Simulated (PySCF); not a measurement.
**Frequency calculation of MoH$_{3}$**

MoH$_{3}$, multiplicity 2, computed with UKS-based PBE0, Mo def2-TZVP with ECP28, H def2-TZVP; non-relativistic Hamiltonian with a scalar-relativistic core potential; density fitting (PySCF 2.14.0).

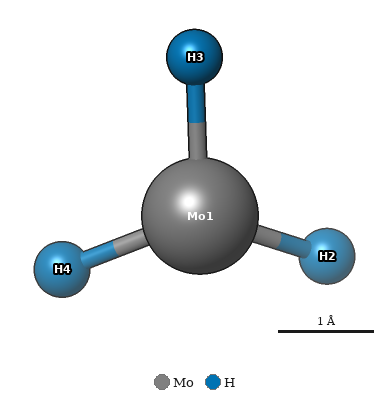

The structure as given in the input (ball-and-stick view, seen at a tilt; atoms are numbered from 1 in the order of the input). Sticks mark near contacts. Bond lengths as drawn: H–Mo 1.69 Å.

The input:
```python
from pyscf import gto, scf, dft
mol = gto.M(atom='''
Mo     0.000122    -0.000214     0.015198
H      1.611976     0.015309    -0.490776
H     -0.804663     1.393769    -0.494706
H     -0.819198    -1.388332    -0.490926''',
    basis={'Mo': 'def2-TZVP', 'H': 'def2-TZVP'},
    ecp={'Mo': 'def2-TZVP'},
    charge=0, spin=1)
mf = dft.UKS(mol, xc='PBE0')
mf.grids.atom_grid = (75, 302)
aux = {'Mo': 'def2-universal-JKFIT', 'H': 'def2-universal-JKFIT'}
mf = mf.density_fit(auxbasis=aux)
mf.conv_tol = 1e-09
mf.diis_space = 10
mf.max_cycle = 60
mf.verbose = 4
mf.kernel()
```

The script is an equivalent of the set-up of the self-consistent field. The run itself was carried out by a driver, which started from the orbitals of the step before it where there was one and computed the further properties.

Hardware: 2 threads of Arm Neoverse V2, 112 GiB of memory available, shared host.

Launched with:
```bash
OMP_NUM_THREADS=2 python axn.py task.json out
```

What the program printed:
```
init E= -69.8480550138542
  alpha nocc = 9  HOMO = -0.236164477214859  LUMO = -0.070393533671369
  beta  nocc = 8  HOMO = -0.22600485324508  LUMO = -0.0717324961611421
  HOMO = -0.226004853245  LUMO = -0.0717324961611  gap/eV = 4.19796
cycle= 1 E= -69.8480550138549  delta_E= -6.82e-13  |g|= 2.51e-07  |ddm|= 8.28e-07
  alpha nocc = 9  HOMO = -0.236164568690878  LUMO = -0.0703936209300499
  beta  nocc = 8  HOMO = -0.226004948291381  LUMO = -0.0717325725633249
  HOMO = -0.226004948291  LUMO = -0.0717325725633  gap/eV = 4.19797
Extra cycle  E= -69.8480550138551  delta_E= -2.56e-13  |g|= 3.48e-07  |ddm|= 7.89e-07
converged SCF energy = -69.8480550138551  <S^2> = 1.7531653  2S+1 = 2.8306645
```

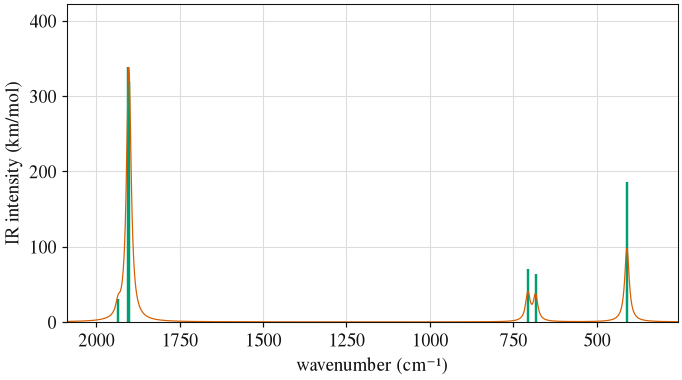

Harmonic infrared spectrum, unscaled: sticks (degenerate modes added up, dark ones marked on the axis) with a Lorentzian envelope of 16 cm⁻¹ full width, scaled to the tallest stick. 6 modes from 409 to 1934 cm⁻¹, none imaginary. The strongest line is at 1904 cm⁻¹ (338 km/mol). All modes, in cm⁻¹ (km/mol): 409 (186), 683 (64), 706 (70), 1901 (320), 1904 (338), 1934 (30).

Results in brief:

| quantity | value |
| --- | --- |
| outcome | converged |
| total energy | −69.848055 hartree |
| ⟨S²⟩ | 1.753 |
| zero-point energy | 0.017173 hartree |
| dipole moment | 2.02 D |
| wavenumbers, lowest and highest | 409 and 1934 cm⁻¹ |
| wall time | 36 s (CPU time 60 s) |
| peak memory | 0.81 GiB |

Remarks:

Checks after the run noted: spin contamination. ⟨S²⟩ is 1.75 against 0.75 for a pure state: the solution is spin-contaminated.
